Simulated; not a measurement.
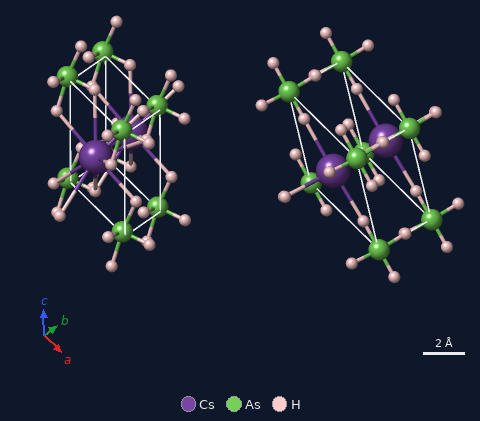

Two geometries of a crystal of CsAsH4 (built on the BPS4-23 type type), drawn at one scale. One is the start of a relaxation, the other its converged end. A ball-and-stick model of the cell of the calculation, reduced to other axes, seen slightly off an axis. Lengths and directions refer to the drawn axes.

Computed with an electronic-structure code, DFT, PBEsol, plane waves, PAW. Set-up: plane-wave cutoff 420 eV; k-point mesh 4 × 4 × 4; occupations fermi dirac; smearing width 0.05 eV; no spin polarisation; cell and atoms relaxed; force threshold 0.01 eV/Å; at most 120 steps.

Q: Which geometry has the lower energy?

A: The left one is the relaxed one. Case: shaken. Over 37 accepted moves (44 points after the start) the energy falls by 243 meV per atom. Largest force component: 0.72 eV/Å at the start, 0.0085 eV/Å at the end. The pressure goes from 0.01 to 0.01 GPa. The line search rejected the trial steps at points 25, 32, 34, 38, 42 of the run. The SCF was repeated twice at an unchanged geometry on a basis and grid sized afresh for the cell, which shifted the energy by 0.2 meV per atom at most. The largest move relative to the cell is that of an H atom, 1.33 Å along [2 −2 −3]. Largest moves by element: H 1.33 Å, As 0.47 Å, Cs 0.26 Å. Cell: a 5.795 → 4.902 Å (−15.4 %), b 5.843 → 4.776 Å (−18.3 %), c 5.859 → 6.277 Å (+7.1 %), α 115.0° → 110.3°, β 99.9° → 92.0°, γ 113.5° → 121.1°. Volume −24.4 %. Some distances before and after: Cs–H 4.816 → 2.966 Å, Cs–H 4.708 → 2.937 Å, Cs–H 4.775 → 3.349 Å, Cs–H 4.099 → 2.965 Å. New bonds form, among them: Cs–H (3.99 → 2.99 Å), Cs–H (4.10 → 2.97 Å), Cs–H (4.71 → 2.94 Å), Cs–H (4.82 → 2.97 Å). Among the angles between lasting bonds that change: H–As–H 174.9° → 95.6°, Cs–H–As 177.1° → 107.6°, Cs–H–As 176.4° → 110.0°. The space group stays P1 (No. 1).

Time and hardware: the PBEsol relaxation behind this (6 atoms in its input) needed 3 min on 2 threads of Arm Neoverse V2, with a peak memory of 0.43 GiB. The command was `dft run input.yaml --threads 2 --pin off --max-ram 2211MiB --backend cpu --events-out ev --progress --plain --runs-dir out`. The host was shared, and the program was a development build.
